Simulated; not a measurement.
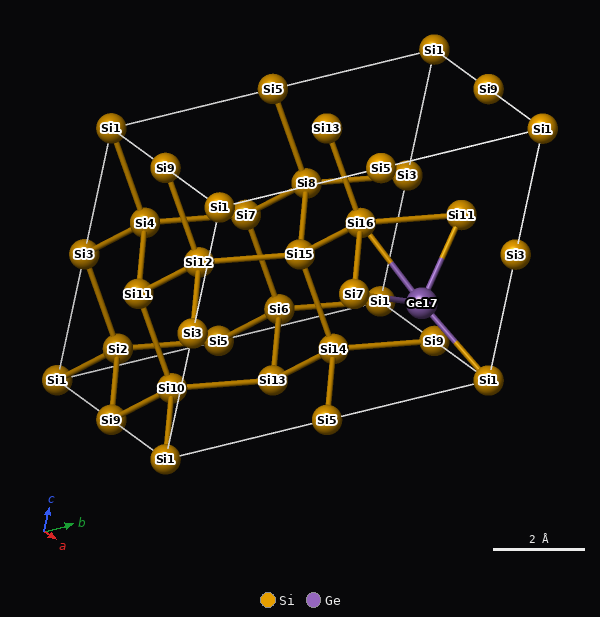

The input geometry (ball-and-stick view of the cell of the calculation, seen slightly off an axis; atoms are numbered from 1 in the order of the input). An atom can appear more than once, as a periodic image. Near neighbours in the periodic cell (some may lie outside the picture): Si has 1 Ge at 2.22 to 2.28 Å and 4 Si at 2.35 Å; Si has 4 Si at 2.35 Å; Ge has 6 Si at 2.22 to 2.28 Å.

GeSi$_{16}$: nudged elastic band (part 1 of 2)

GeSi$_{16}$ (defect cell, 17 atoms in the cell), computed with DFT r2SCAN, scalar-relativistic, plane waves, PAW, PAW set soft_1, no spin polarisation.

The run did not end well. One setting was made poor on purpose. It belongs to a series of runs on one base structure; here: band between the two ends. Figures and captions count atoms from 1; the log counts them from 0 in places.

**Input**
```yaml
crystal:
  lattice:
    - [0.0, 5.43, 5.43]
    - [5.43, 0.0, 5.43]
    - [5.43, 5.43, 0.0]
  atoms:
    - { symbol: Si, position: [0.0, 0.0, 0.0] }
    - { symbol: Si, position: [0.125, 0.125, 0.125] }
    - { symbol: Si, position: [0.0, 0.0, 0.5] }
    - { symbol: Si, position: [0.125, 0.125, 0.625] }
    - { symbol: Si, position: [0.0, 0.5, 0.0] }
    - { symbol: Si, position: [0.125, 0.625, 0.125] }
    - { symbol: Si, position: [0.0, 0.5, 0.5] }
    - { symbol: Si, position: [0.125, 0.625, 0.625] }
    - { symbol: Si, position: [0.5, 0.0, 0.0] }
    - { symbol: Si, position: [0.625, 0.125, 0.125] }
    - { symbol: Si, position: [0.5, 0.0, 0.5] }
    - { symbol: Si, position: [0.625, 0.125, 0.625] }
    - { symbol: Si, position: [0.5, 0.5, 0.0] }
    - { symbol: Si, position: [0.625, 0.625, 0.125] }
    - { symbol: Si, position: [0.5, 0.5, 0.5] }
    - { symbol: Si, position: [0.625, 0.625, 0.625] }
    - { symbol: Ge, position: [0.8095758, 0.8053261, 0.3078123] }
basis:
  ecutwfc: 500.0
kpoints:
  mp_grid: { grid: [2, 2, 2] }
hamiltonian:
  xc: r2scan
  pseudopotentials: { kind: paw, paw: { folder: soft_1 } }
scf:
  occupations: { method: gaussian, width: 0.05 }
  lower_state_search: "off"
  max_iter: 80
neb:
  images: 3
  f_tol: 0.05
  max_iterations: 29
  order_check: false
  final_atoms:
    - { symbol: Si, position: [0.0, 0.0, 0.0] }
    - { symbol: Si, position: [0.125, 0.125, 0.125] }
    - { symbol: Si, position: [0.0, 0.0, 0.5] }
    - { symbol: Si, position: [0.125, 0.125, 0.625] }
    - { symbol: Si, position: [0.0, 0.5, 0.0] }
    - { symbol: Si, position: [0.125, 0.625, 0.125] }
    - { symbol: Si, position: [0.0, 0.5, 0.5] }
    - { symbol: Si, position: [0.125, 0.625, 0.625] }
    - { symbol: Si, position: [0.5, 0.0, 0.0] }
    - { symbol: Si, position: [0.625, 0.125, 0.125] }
    - { symbol: Si, position: [0.5, 0.0, 0.5] }
    - { symbol: Si, position: [0.625, 0.125, 0.625] }
    - { symbol: Si, position: [0.5, 0.5, 0.0] }
    - { symbol: Si, position: [0.625, 0.625, 0.125] }
    - { symbol: Si, position: [0.5, 0.5, 0.5] }
    - { symbol: Si, position: [0.625, 0.625, 0.625] }
    - { symbol: Ge, position: [0.8063378053, 0.8005137799, 0.5717089816] }
```

Command:
```bash
dft run input.yaml --threads 2 --pin off --max-ram 5120MiB --backend cpu --events-out ev --progress --plain --runs-dir out
```

**What the program printed**
```
Warning: neb: disabling space-group detection — the band's intermediate images generally break the endpoint symmetry, so no spatial operation reduces the k-mesh or symmetrises the density, except that a semilocal band can use its path's symmetry ahead of convergence; time reversal is kept, so that k and −k are solved as one point where they differ and the mesh holds both, and exact exchange and, on two spinor components, a DFT+U term hold to it where the run has them: on two components no moment then forms, and a state that bears one, which a typed moment (crystal.atoms[].spin; refused beside efield: under a hybrid functional) reaches, can lie lower, under hf by electronvolts; crystal.symmetry.detect: false (a key that needs symmetry detection or time reversal refuses this as the deck is read) with time_reversal: false beside it drops time reversal too
Engine: dft, aarch64-unknown-linux-gnu
Pseudopotentials: kind: paw
Pseudopotential: Si, paw, valence charge 4, recommended cutoff 500 eV (meta_gga), [file]
Pseudopotential: Ge, paw, valence charge 14, recommended cutoff 500 eV (meta_gga), [file]
Functional definition: r2SCAN
  parameter k0 = 0.174
  parameter k1 = 0.065
  parameter a1 = 4.9479
  exchange = r2scan_x(k0 = k0, k1 = k1, a1 = a1)
  correlation = r2scan_c
parallel-image band execution: 2 concurrent image workers
NEB image 0
Crystal: 17 atoms, lattice volume = 320.206 Å³
Basis set: ecut = 500 eV, 8099 PW (Γ), exchange–correlation on 240×240×240 points (64 copies of the dense FFT grid, shifted against one another)
Bands: 56, of which v1, the nominal top of the filled ones, is band 39 counted from 1 (38 counted from 0)
Symmetry: 1 space group operations
k-points: 8
Non-local potential: Si, projectors of the file, l = 0: 2, l = 1: 2, l = 2: 1
Non-local potential: Ge, projectors of the file, l = 0: 2, l = 1: 2, l = 2: 3, l = 3: 1
PAW form: soft (Blöchl's): semilocal exchange-correlation on the pseudo side does not see the compensation charge
PAW frozen core: Si, regenerated for the run's functional (the file was generated under x = pbe(κ = 0.804, μ = 0.2195149727645171), c = pbe(β = 0.06672455060314922))
PAW frozen core: Ge, regenerated for the run's functional (the file was generated under x = pbe(κ = 0.804, μ = 0.2195149727645171), c = pbe(β = 0.06672455060314922))
PAW one-centre angular grid: Si, 302 points (default); XC on 160 Gauss nodes
PAW one-centre angular grid: Ge, 590 points (default); XC on 160 Gauss nodes
Initial density: superposition of atomic densities (chi_scale 0.1, normalization cell, long waves kept (reshape's long-wave potential 0.02 eV rms))
Initial wavefunctions: pseudopotential atomic-orbital guess
Functional: x = r2scan, c = r2scan; τ floored in thin density (d = 2e-4 eV/Å³)
SCF iter   1: F=-14520.712718 eV  HF=-14521.138120 eV  |F-HF|=4.25e-1  |Δ(HF+E_count)|=         —  Δρ=4.59e-2  dr2=6.21e0  dr2_τ=1.52e-1  ethr=3.10e-3  ⟨swp⟩=9.0  Hψ=2650  notcnv=0  defer=19
preconditioner: auto → Resta (q_TF=auto, 2.156 Å⁻¹)  ε∞=4.8  [insulator: Δε(μ)=0.552 eV  Ē_g=8.764 eV  σ=0.050 eV  W_gap=0.64  n_scr=58 (ndim 8)  ℏωp=17.1 eV  f_vac=0.000  D(μ)=8.33/eV (n_scr^D=58)  ε∞_Penn≈4.8]
SCF iter   2: F=-14521.123803 eV  HF=-14521.184536 eV  |F-HF|=6.07e-2  |Δ(HF+E_count)|=   4.64e-2  Δρ=2.77e-2  dr2=2.27e0  dr2_τ=5.79e-3  ethr=3.10e-3  ⟨swp⟩=2.5  Hψ=596  notcnv=0  defer=93
SCF iter   3: F=-14521.266545 eV  HF=-14521.276718 eV  |F-HF|=1.02e-2  |Δ(HF+E_count)|=   9.22e-2  Δρ=2.80e-3  dr2=3.39e-2  dr2_τ=2.16e-4  ethr=2.91e-3  ⟨swp⟩=3.5  Hψ=735  notcnv=0  defer=93
SCF iter   4: F=-14521.272036 eV  HF=-14521.277722 eV  |F-HF|=5.69e-3  |Δ(HF+E_count)|=   1.00e-3  Δρ=1.22e-3  dr2=6.02e-3  dr2_τ=5.36e-5  ethr=4.35e-5  ⟨swp⟩=2.0  Hψ=735  notcnv=0  defer=93
SCF iter   5: F=-14521.276072 eV  HF=-14521.276749 eV  |F-HF|=6.77e-4  |Δ(HF+E_count)|=   9.73e-4  Δρ=3.68e-4  dr2=6.55e-4  dr2_τ=9.15e-6  ethr=7.71e-6  ⟨swp⟩=2.0  Hψ=719  notcnv=0  defer=93
SCF iter   6: F=-14521.276642 eV  HF=-14521.276647 eV  |F-HF|=4.98e-6  |Δ(HF+E_count)|=   1.02e-4  Δρ=1.25e-4  dr2=4.59e-5  dr2_τ=6.04e-7  ethr=8.39e-7  ⟨swp⟩=2.0  Hψ=698  notcnv=0  defer=93
SCF iter   7: F=-14521.276755 eV  HF=-14521.276756 eV  |F-HF|=1.00e-6  |Δ(HF+E_count)|=   1.09e-4  Δρ=2.01e-5  dr2=2.40e-6  dr2_τ=4.10e-8  ethr=5.88e-8  ⟨swp⟩=2.1  Hψ=757  notcnv=0  defer=93
SCF iter   8: F=-14521.276756 eV  HF=-14521.276756 eV  |F-HF|=1.04e-8  |Δ(HF+E_count)|=   2.06e-7  Δρ=4.21e-6  dr2=9.03e-8  dr2_τ=1.19e-9  ethr=1.28e-10  ⟨swp⟩=4.0  Hψ=1883  notcnv=0
SCF 1 converged in 8 iterations: F = -14521.276756 eV  dr2 = 9.03e-8
  greatest PAW one-centre occupation: 0.998 electrons in one spin orbital (limit 2), on the Ge atom at site 16 (counted from 0), in its partial waves of l = 2
NSCF: frozen V_eff on 8 k-points
NEB image 4
SCF iter   1: F=-14520.603302 eV  HF=-14521.049977 eV  |F-HF|=4.47e-1  |Δ(HF+E_count)|=         —  Δρ=4.60e-2  dr2=6.24e0  dr2_τ=1.53e-1  ethr=3.10e-3  ⟨swp⟩=10.0  Hψ=2777  notcnv=0  defer=13
preconditioner: auto → Kerker (q_TF=auto, 2.156 Å⁻¹)  [metal: Δε(μ)=0.032 eV  Ē_g=8.759 eV  σ=0.050 eV  W_gap=0.32  n_scr=58 (ndim 8)  ℏωp=17.1 eV  f_vac=0.000  D(μ)=7.93/eV (n_scr^D=58)]
SCF iter   2: F=-14520.921288 eV  HF=-14521.133572 eV  |F-HF|=2.12e-1  |Δ(HF+E_count)|=   8.36e-2  Δρ=2.94e-2  dr2=2.74e0  dr2_τ=6.20e-3  ethr=3.10e-3  ⟨swp⟩=2.0  Hψ=592  notcnv=0  defer=93
preconditioner: auto → Resta (q_TF=auto, 2.156 Å⁻¹)  ε∞=4.9  [insulator: Δε(μ)=0.540 eV  Ē_g=8.706 eV  σ=0.050 eV  W_gap=0.53  n_scr=58 (ndim 8)  ℏωp=17.1 eV  f_vac=0.000  D(μ)=8.23/eV (n_scr^D=58)  ε∞_Penn≈4.9]
SCF iter   3: F=-14521.170043 eV  HF=-14521.174345 eV  |F-HF|=4.30e-3  |Δ(HF+E_count)|=   4.08e-2  Δρ=3.62e-3  dr2=6.04e-2  dr2_τ=5.08e-4  ethr=3.10e-3  ⟨swp⟩=3.1  Hψ=612  notcnv=0  defer=93
SCF iter   4: F=-14521.175786 eV  HF=-14521.181877 eV  |F-HF|=6.09e-3  |Δ(HF+E_count)|=   7.53e-3  Δρ=1.49e-3  dr2=8.28e-3  dr2_τ=1.03e-4  ethr=7.75e-5  ⟨swp⟩=2.0  Hψ=742  notcnv=0  defer=93
SCF iter   5: F=-14521.177594 eV  HF=-14521.182193 eV  |F-HF|=4.60e-3  |Δ(HF+E_count)|=   3.16e-4  Δρ=5.37e-4  dr2=2.34e-3  dr2_τ=1.91e-5  ethr=1.06e-5  ⟨swp⟩=2.0  Hψ=719  notcnv=0  defer=93
SCF iter   6: F=-14521.180717 eV  HF=-14521.180722 eV  |F-HF|=4.53e-6  |Δ(HF+E_count)|=   1.47e-3  Δρ=1.90e-4  dr2=9.44e-5  dr2_τ=1.92e-6  ethr=3.00e-6  ⟨swp⟩=2.0  Hψ=702  notcnv=0  defer=93
SCF iter   7: F=-14521.180840 eV  HF=-14521.180837 eV  |F-HF|=3.22e-6  |Δ(HF+E_count)|=   1.15e-4  Δρ=4.64e-5  dr2=5.42e-6  dr2_τ=9.52e-8  ethr=1.21e-7  ⟨swp⟩=2.0  Hψ=753  notcnv=0  defer=93
SCF iter   8: F=-14521.180841 eV  HF=-14521.180841 eV  |F-HF|=2.58e-8  |Δ(HF+E_count)|=   3.89e-6  Δρ=7.31e-6  dr2=1.59e-7  dr2_τ=3.54e-9  ethr=6.95e-9  ⟨swp⟩=2.0  Hψ=629  notcnv=0  defer=93
SCF iter   9: F=-14521.180841 eV  HF=-14521.180841 eV  |F-HF|=4.25e-9  |Δ(HF+E_count)|=   8.68e-8  Δρ=1.53e-6  dr2=9.69e-9  dr2_τ=1.75e-10  ethr=1.28e-10  ⟨swp⟩=4.9  Hψ=1448  notcnv=0
SCF 2 converged in 9 iterations: F = -14521.180841 eV  dr2 = 9.69e-9
NSCF: frozen V_eff on 8 k-points
WARN: NEB end point (image 0): max|allowed force component| = 2.979e0 eV/Å (the criterion of neb.relax_end_points is 1.000e-2). That is over neb.f_tol: it is no minimum, so the barrier can be far off. Relax it first
WARN: NEB end point (image 4): max|allowed force component| = 3.819e0 eV/Å (the criterion of neb.relax_end_points is 1.000e-2). That is over neb.f_tol: it is no minimum, so the barrier can be far off. Relax it first
NEB image 1
SCF iter   1: F=-14519.603816 eV  HF=-14520.192925 eV  |F-HF|=5.89e-1  |Δ(HF+E_count)|=         —  Δρ=4.65e-2  dr2=6.45e0  dr2_τ=1.65e-1  ethr=3.10e-3  ⟨swp⟩=9.4  Hψ=2714  notcnv=0  defer=24
preconditioner: auto → Resta (q_TF=auto, 2.156 Å⁻¹)  ε∞=4.8  [insulator: Δε(μ)=0.149 eV  Ē_g=8.760 eV  σ=0.050 eV  W_gap=0.54  n_scr=58 (ndim 8)  ℏωp=17.1 eV  f_vac=0.000  D(μ)=7.01/eV (n_scr^D=50)  ε∞_Penn≈4.8]
[...]
preconditioner: auto → Kerker (q_TF=auto, 2.156 Å⁻¹)  [metal: Δε(μ)=0.024 eV  Ē_g=8.694 eV  σ=0.050 eV  W_gap=0.26  n_scr=58 (ndim 8)  ℏωp=17.1 eV  f_vac=0.000  D(μ)=7.19/eV (n_scr^D=58)]
NEB image 2
preconditioner: auto → Resta (q_TF=auto, 2.156 Å⁻¹)  ε∞=4.8  [insulator: Δε(μ)=0.061 eV  Ē_g=8.772 eV  σ=0.050 eV  W_gap=0.61  n_scr=58 (ndim 8)  ℏωp=17.1 eV  f_vac=0.000  D(μ)=4.89/eV (n_scr^D=26)  ε∞_Penn≈4.8]
NEB image 3
preconditioner: auto → Resta (q_TF=auto, 2.156 Å⁻¹)  ε∞=4.8  [insulator: Δε(μ)=0.119 eV  Ē_g=8.767 eV  σ=0.050 eV  W_gap=0.91  n_scr=58 (ndim 8)  ℏωp=17.1 eV  f_vac=0.000  D(μ)=1.55/eV (n_scr^D=0)  ε∞_Penn≈4.8]
NEB iter   1: max|band force component| = 1.159e1 eV/Å  barrier→ = 2.1378 eV  barrier← = 2.0419 eV  Δτ_max = 0.1958 Å  (43 SCF iters)
NEB image 1
Initial density: handed on by an earlier stage of this run
Initial wavefunctions: those handed on with the density
preconditioner: auto → Kerker (q_TF=auto, 2.156 Å⁻¹)  [metal: Δε(μ)=0.007 eV  Ē_g=8.548 eV  σ=0.050 eV  W_gap=0.08  n_scr=58 (ndim 8)  ℏωp=17.1 eV  f_vac=0.000  D(μ)=7.23/eV (n_scr^D=58)]
preconditioner: auto → Resta (q_TF=auto, 2.156 Å⁻¹)  ε∞=5.0  [insulator: Δε(μ)=0.078 eV  Ē_g=8.556 eV  σ=0.050 eV  W_gap=0.50  n_scr=58 (ndim 8)  ℏωp=17.1 eV  f_vac=0.000  D(μ)=7.87/eV (n_scr^D=58)  ε∞_Penn≈5.0]
NEB image 2
preconditioner: auto → Kerker (q_TF=auto, 2.156 Å⁻¹)  [metal: Δε(μ)=0.052 eV  Ē_g=8.538 eV  σ=0.050 eV  W_gap=0.46  n_scr=58 (ndim 8)  ℏωp=17.1 eV  f_vac=0.000  D(μ)=9.19/eV (n_scr^D=58)]
preconditioner: auto → Resta (q_TF=auto, 2.156 Å⁻¹)  ε∞=5.0  [insulator: Δε(μ)=0.099 eV  Ē_g=8.541 eV  σ=0.050 eV  W_gap=0.61  n_scr=58 (ndim 8)  ℏωp=17.1 eV  f_vac=0.000  D(μ)=8.61/eV (n_scr^D=58)  ε∞_Penn≈5.0]
NEB image 3
preconditioner: auto → Kerker (q_TF=auto, 2.156 Å⁻¹)  [metal: Δε(μ)=0.003 eV  Ē_g=8.542 eV  σ=0.050 eV  W_gap=0.03  n_scr=58 (ndim 8)  ℏωp=17.1 eV  f_vac=0.000  D(μ)=17.14/eV (n_scr^D=168)]
NEB iter   2: max|band force component| = 3.021e0 eV/Å  barrier→ = 0.0959 eV  barrier← = 0.0000 eV  Δτ_max = 0.1053 Å  (25 SCF iters)
[... from here on the SCF iterations and repeated set-up lines of each step are left out, up to the last step ...]
NEB image 1
NEB image 2
NEB image 3
NEB iter   3: max|band force component| = 1.544e0 eV/Å  barrier→ = 0.0959 eV  barrier← = 0.0000 eV  Δτ_max = 0.1924 Å  (23 SCF iters)
NEB image 1
NEB image 2
NEB image 3
NEB iter   4: max|band force component| = 4.705e-1 eV/Å  barrier→ = -1.3143 eV  barrier← = -1.4102 eV  CI = image 1  Δτ_max = 0.1462 Å  (23 SCF iters)
NEB image 1
NEB image 2
NEB image 3
NEB iter   5: max|band force component| = 2.377e-1 eV/Å  barrier→ = -1.3237 eV  barrier← = -1.4196 eV  CI = image 1  Δτ_max = 0.1910 Å  (22 SCF iters)
NEB image 1
NEB image 2
NEB image 3
NEB iter   6: max|band force component| = 6.182e-1 eV/Å  barrier→ = -1.2806 eV  barrier← = -1.3765 eV  CI = image 1  Δτ_max = 0.1010 Å  (24 SCF iters)
NEB image 1
NEB image 2
NEB image 3
NEB iter   7: max|band force component| = 7.097e-1 eV/Å  barrier→ = -1.2517 eV  barrier← = -1.3476 eV  CI = image 1  Δτ_max = 0.1942 Å  (23 SCF iters)
NEB image 1
NEB image 2
NEB image 3
NEB iter   8: max|band force component| = 1.117e0 eV/Å  barrier→ = -1.2934 eV  barrier← = -1.3893 eV  CI = image 3  Δτ_max = 0.1997 Å  (22 SCF iters)
NEB image 1
NEB image 2
NEB image 3
NEB iter   9: max|band force component| = 6.721e-1 eV/Å  barrier→ = -1.3047 eV  barrier← = -1.4006 eV  CI = image 3  Δτ_max = 0.1969 Å  (23 SCF iters)
NEB image 1
NEB image 2
NEB image 3
NEB iter  10: max|band force component| = 3.705e-1 eV/Å  barrier→ = -1.2849 eV  barrier← = -1.3808 eV  CI = image 3  Δτ_max = 0.0741 Å  (23 SCF iters)
NEB image 1
NEB image 2
NEB image 3
NEB iter  11: max|band force component| = 3.947e-1 eV/Å  barrier→ = -1.2618 eV  barrier← = -1.3577 eV  CI = image 3  Δτ_max = 0.1287 Å  (20 SCF iters)
NEB image 1
NEB image 2
NEB image 3
NEB iter  12: max|band force component| = 9.946e-1 eV/Å  barrier→ = -1.1098 eV  barrier← = -1.2057 eV  CI = image 3  Δτ_max = 0.1958 Å  (22 SCF iters)
NEB image 1
NEB image 2
NEB image 3
NEB iter  13: max|band force component| = 1.128e0 eV/Å  barrier→ = -0.9087 eV  barrier← = -1.0046 eV  CI = image 3  Δτ_max = 0.1933 Å  (23 SCF iters)
NEB image 1
NEB image 2
NEB image 3
NEB iter  14: max|band force component| = 1.453e0 eV/Å  barrier→ = -0.7912 eV  barrier← = -0.8872 eV  CI = image 3  Δτ_max = 0.1970 Å  (23 SCF iters)
NEB image 1
NEB image 2
NEB image 3
NEB iter  15: max|band force component| = 1.677e0 eV/Å  barrier→ = -0.8341 eV  barrier← = -0.9300 eV  CI = image 3  Δτ_max = 0.1931 Å  (23 SCF iters)
NEB image 1
NEB image 2
NEB image 3
NEB iter  16: max|band force component| = 1.606e0 eV/Å  barrier→ = -0.7785 eV  barrier← = -0.8744 eV  CI = image 3  Δτ_max = 0.1965 Å  (24 SCF iters)
NEB image 1
NEB image 2
NEB image 3
NEB iter  17: max|band force component| = 1.649e0 eV/Å  barrier→ = -0.8291 eV  barrier← = -0.9250 eV  CI = image 3  Δτ_max = 0.1932 Å  (24 SCF iters)
NEB image 1
NEB image 2
NEB image 3
NEB iter  18: max|band force component| = 1.619e0 eV/Å  barrier→ = -0.7953 eV  barrier← = -0.8912 eV  CI = image 3  Δτ_max = 0.1966 Å  (23 SCF iters)
NEB image 1
NEB image 2
NEB image 3
NEB iter  19: max|band force component| = 1.665e0 eV/Å  barrier→ = -0.8311 eV  barrier← = -0.9270 eV  CI = image 3  Δτ_max = 0.1931 Å  (23 SCF iters)
NEB image 1
NEB image 2
NEB image 3
NEB iter  20: max|band force component| = 1.564e0 eV/Å  barrier→ = -0.8055 eV  barrier← = -0.9014 eV  CI = image 3  Δτ_max = 0.1965 Å  (23 SCF iters)
NEB image 1
NEB image 2
NEB image 3
NEB iter  21: max|band force component| = 1.554e0 eV/Å  barrier→ = -0.8487 eV  barrier← = -0.9446 eV  CI = image 3  Δτ_max = 0.1942 Å  (23 SCF iters)
NEB image 1
NEB image 2
NEB image 3
NEB iter  22: max|band force component| = 1.525e0 eV/Å  barrier→ = -0.8053 eV  barrier← = -0.9013 eV  CI = image 3  Δτ_max = 0.1974 Å  (23 SCF iters)
NEB image 1
NEB image 2
NEB image 3
NEB iter  23: max|band force component| = 1.669e0 eV/Å  barrier→ = -0.8561 eV  barrier← = -0.9520 eV  CI = image 3  Δτ_max = 0.1936 Å  (24 SCF iters)
NEB image 1
NEB image 2
NEB image 3
NEB iter  24: max|band force component| = 1.585e0 eV/Å  barrier→ = -0.8274 eV  barrier← = -0.9233 eV  CI = image 3  Δτ_max = 0.1958 Å  (22 SCF iters)
NEB image 1
NEB image 2
NEB image 3
NEB iter  25: max|band force component| = 1.580e0 eV/Å  barrier→ = -0.8623 eV  barrier← = -0.9583 eV  CI = image 3  Δτ_max = 0.1932 Å  (23 SCF iters)
NEB image 1
NEB image 2
NEB image 3
```

Time and hardware: a run of the r2SCAN path search behind this (17 atoms in its input) lasted 38 min of wall time on 2 threads of Arm Neoverse V2, with a peak memory of 2.8 GiB. The host was shared, so the time is rough. The program was a development build.
